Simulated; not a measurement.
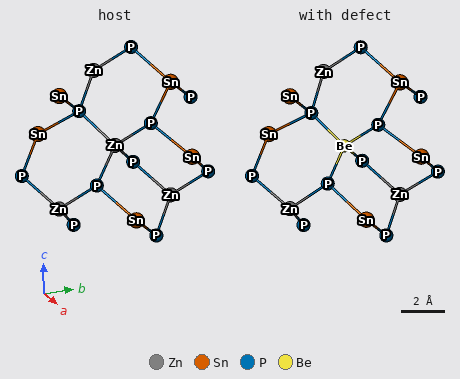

Left: perfect ZnSnP$_{2}$. Right: the same region with one point defect, after relaxing the atoms in a supercell of 64 sites. Style: ball-and-stick. Shown: the atoms within 5.4 Å of one point, in a slice 5.0 Å thick across the line of sight, slightly off an axis.

These are results of an electronic-structure code, DFT, PBEsol, PAW, plane waves, not measurements. Set-up: plane-wave cutoff 420 eV; k-point mesh 1 × 1 × 1; mesh shifted by (0.25, 0.25, 0.25); no spin polarisation. Fermi-Dirac smearing of 0.01 eV. The axes drawn are those of the host's conventional cell.

Question: Which defect is it?

Answer: A zinc atom is replaced by beryllium.

The charge state of the cell is 0.

Question: What does the relaxation do around it?

Answer: In the host the Zn atom has 4 P at 2.36 Å; the Be atom ends with 4 P at 2.21 to 2.22 Å. Of the host's atoms, a phosphorus atom moves furthest from its site, by 0.17 Å.

The PBEsol relaxation behind this (64 atoms in its input) took 6.7 s on one NVIDIA GB200 GPU, with 8 threads of Arm Neoverse V2. The machine was shared, and the program was a development build.
